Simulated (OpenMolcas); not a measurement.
**[CH3]− (SMILES [CH3-]): a chain of runs**

Aim: a single-point energy (HF/ANO-XS-MB), then a single-point energy (CASSCF(4,4)/ANO-XS-VDZP), then a single-point energy (CASPT2(4,4)/ANO-XS-VDZP) of [CH3]−. 

The calculation is run with OpenMolcas 26.06.

**1. The structure to begin with**

[CH3]− has 4 atoms, charge -1, and is taken as a singlet. SMILES: `[CH3-]`. Geometry: relaxed at GFN2-xTB.

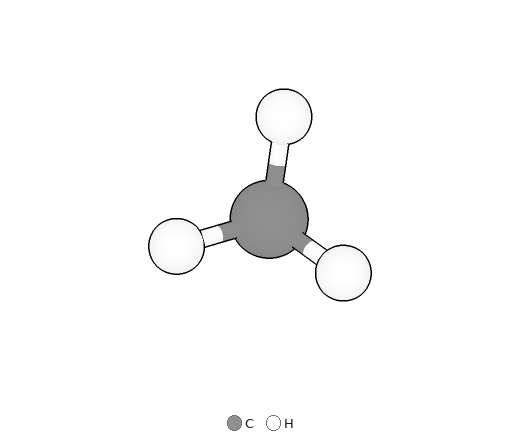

Viewed from a chosen angle; carbon grey, hydrogen white.

**2. The energy at HF/ANO-XS-MB (DKH2) (run 1)**

Contents of step1.input:

```
* CH3 Hartree-Fock

&GATEWAY
 Coord
 4
 bohr
 C     -0.31312762    -0.33194929     0.55903768
 H      0.26862457     1.73148046     0.86925512
 H     -1.48564599    -0.19365913    -1.25808517
 H      1.53014904    -1.20587203    -0.17022653
 Basis=ANO-XS-MB
 Group=NoSym

&SEWARD
 Relativistic=R02E00

&SCF
 Charge=-1
 PrOrbitals=0
```

Started as:

```sh
$ export MOLCAS_MEM=1860
$ pymolcas step1.input > step1.log
```

The log of the run:

```text
--- Start Module: gateway ---
[...]
--- Stop Module: gateway /rc=_RC_ALL_IS_WELL_ ---
--- Start Module: seward ---
[...]
      Basis functions            8
--- Stop Module: seward /rc=_RC_ALL_IS_WELL_ ---
--- Start Module: scf ---
[...]
       Convergence after  10 Iterations
[...]
::    Total SCF energy                                -39.4230165242
[...]
      Total spin, S                                     0.0000000000
[...]
      Total electronic charge=   10.000000
      Total            charge=   -1.000000
[...]
      Dipole Moment (debye):
      Origin of the operator (angstrom)=   -0.1212   -0.1285    0.2164
                   X=  6.6609E-01               Y=  7.0661E-01               Z= -1.1881E+00           Total=  1.5345E+00
      Center of Charge (angstrom)
[...]
--- Stop Module: scf /rc=_RC_ALL_IS_WELL_ ---
[...]
```

It took 1.4 s on 1 thread of Arm Neoverse V2, shared host; peak memory 0.37 GiB.

**3. The energy at CASSCF(4,4)/ANO-XS-VDZP (DKH2) (run 2)**

Contents of step2.input:

```
* CH3 CASSCF

&gateway
 coord
 4
 bohr
 C     -0.31312762    -0.33194929     0.55903768
 H      0.26862457     1.73148046     0.86925512
 H     -1.48564599    -0.19365913    -1.25808517
 H      1.53014904    -1.20587203    -0.17022653
 basis = ANO-XS-MB
 group = NoSym

&seward
 relativistic = R02E00

&rasscf
 fileorb = $CurrDir/step1.ScfOrb
 spin = 1
 nactel = 4 0 0
 inactive = 3
 ras2 = 4
 orblisting = Nothing
>>> COPY $Project.RunFile RUNFIL1
>>> COPY $Project.RasOrb INPORB

&gateway
 coord
 4
 bohr
 C     -0.31312762    -0.33194929     0.55903768
 H      0.26862457     1.73148046     0.86925512
 H     -1.48564599    -0.19365913    -1.25808517
 H      1.53014904    -1.20587203    -0.17022653
 basis = ANO-XS-VDZP
 group = NoSym

&seward
 relativistic = R02E00
>>> COPY $Project.RunFile RUNFIL2

&expbas

&rasscf
 fileorb = $Project.ExpOrb
 spin = 1
 nactel = 4 0 0
 inactive = 3
 ras2 = 4
 orblisting = Nothing
 orbappear = Compact
```

Started as:

```sh
$ export MOLCAS_MEM=1860
$ pymolcas step2.input > step2.log
```

The log of the run:

```text
--- Start Module: gateway ---
[...]
--- Stop Module: gateway /rc=_RC_ALL_IS_WELL_ ---
[...]
      Basis functions            8
[...]
      Number of active orbitals                  4
[...]
      Spin quantum number                      0.0
[...]
      Active orbitals                            4
[...]
      Number of CSFs                            20
[...]
      Number of root(s) required                 1
[...]
      Convergence after 11 iterations
[...]
      printout of CI-coefficients larger than  0.05 for root  1
      energy=     -39.452305
      conf/sym  1111     Coeff  Weight
             1  2200  -0.98983 0.97977
             6  2020   0.06421 0.00412
            10  udud   0.08862 0.00785
            14  0202   0.07164 0.00513
      Natural orbitals and occupation numbers for root  1
      sym 1:   1.977192   1.982142   0.020777   0.019889
      ************************************************************************************************************************
      *                                                    Final results                                                     *
[...]
::    RASSCF root number  1 Total energy:    -39.45230495
[...]
      Basis functions           29
[...]
--- Start Module: expbas ---
[...]
--- Stop Module: expbas /rc=_RC_ALL_IS_WELL_ ---
--- Start Module: rasscf ---
[...]
      Convergence after 15 iterations
[...]
      Natural orbitals and occupation numbers for root  1
      sym 1:   1.976571   1.979012   0.023071   0.021346
      ************************************************************************************************************************
      *                                                    Final results                                                     *
[...]
::    RASSCF root number  1 Total energy:    -39.53189681
[...]
      Total electronic charge=   10.000000
      Total            charge=   -1.000000
[...]
      Dipole Moment (debye):
      Origin of the operator (angstrom)=   -0.1212   -0.1285    0.2164
                   X=  6.4315E-01               Y=  6.5798E-01               Z= -1.1686E+00           Total=  1.4873E+00
      Center of Charge (angstrom)
[...]
--- Stop Module: rasscf /rc=_RC_ALL_IS_WELL_ ---
[...]
```

Wall time 3.3 s (1 thread of Arm Neoverse V2, shared host); peak memory 0.37 GiB.

**4. The energy at CASPT2(4,4)/ANO-XS-VDZP (DKH2, ipea shift 0.25 Eh, pt2 variant SS) (run 3)**

Contents of step3.input:

```
&gateway
  coord
  4
  bohr
  C     -0.31312762    -0.33194929     0.55903768
  H      0.26862457     1.73148046     0.86925512
  H     -1.48564599    -0.19365913    -1.25808517
  H      1.53014904    -1.20587203    -0.17022653
  basis=ANO-XS-VDZP
  group=NoSym

&seward
  relativistic=R02E00

&rasscf
  fileorb=$CurrDir/step2.RasOrb
  spin=1
  nactel=4 0 0
  inactive=3
  ras2=4
  orblisting=Nothing
  orbappear=Compact

&caspt2
  imaginary=0.2
```

Started as:

```sh
$ export MOLCAS_MEM=1860
$ pymolcas step3.input > step3.log
```

The log of the run:

```text
--- Start Module: gateway ---
[...]
--- Stop Module: gateway /rc=_RC_ALL_IS_WELL_ ---
[...]
      Basis functions           29
[...]
--- Start Module: rasscf ---
[...]
      Number of active orbitals                  4
[...]
      Spin quantum number                      0.0
[...]
      Active orbitals                            4
[...]
      Number of CSFs                            20
[...]
      Number of root(s) required                 1
[...]
      Convergence after  4 iterations
[...]
      printout of CI-coefficients larger than  0.05 for root  1
      energy=     -39.531897
      conf/sym  1111     Coeff  Weight
             1  2200  -0.98890 0.97793
             6  2020   0.07000 0.00490
            10  udud   0.09366 0.00877
            14  0202   0.07122 0.00507
      Natural orbitals and occupation numbers for root  1
      sym 1:   1.976571   1.979012   0.023071   0.021346
      ************************************************************************************************************************
      *                                                    Final results                                                     *
[...]
::    RASSCF root number  1 Total energy:    -39.53189681
[...]
      Total electronic charge=   10.000000
      Total            charge=   -1.000000
[...]
      Dipole Moment (debye):
      Origin of the operator (angstrom)=   -0.1212   -0.1285    0.2164
                   X=  6.4314E-01               Y=  6.5791E-01               Z= -1.1686E+00           Total=  1.4873E+00
      Center of Charge (angstrom)
[...]
--- Stop Module: rasscf /rc=_RC_ALL_IS_WELL_ ---
--- Start Module: caspt2 ---
[...]
      E2 (Variational):          -0.1285107783
      Total energy:             -39.6604075838
[...]
      Reference weight:           0.95647
[...]
::    CASPT2 Root  1     Total energy:    -39.66040758
[...]
--- Stop Module: caspt2 /rc=_RC_ALL_IS_WELL_ ---
[...]
```

Wall time 1.6 s (1 thread of Arm Neoverse V2, shared host); peak memory 0.37 GiB.

**5. What came out**

```
                                                                  quantity         value
                                         run 1, HF/ANO-XS-MB: total energy  -39.42302 Eh
                                          run 1, HF/ANO-XS-MB: HOMO energy      -0.57 eV
                                          run 1, HF/ANO-XS-MB: LUMO energy      22.03 eV
run 1, HF/ANO-XS-MB: HOMO–LUMO gap (to an unbound level, set by the basis)      22.60 eV
                              run 2, CASSCF(4,4)/ANO-XS-VDZP: total energy  -39.53190 Eh
                              run 3, CASPT2(4,4)/ANO-XS-VDZP: total energy  -39.66041 Eh
```

Mulliken charges (run 3, CASPT2(4,4)/ANO-XS-VDZP) of the CASSCF density run from -0.85 on C1 to -0.05 on H4; they depend strongly on the basis.
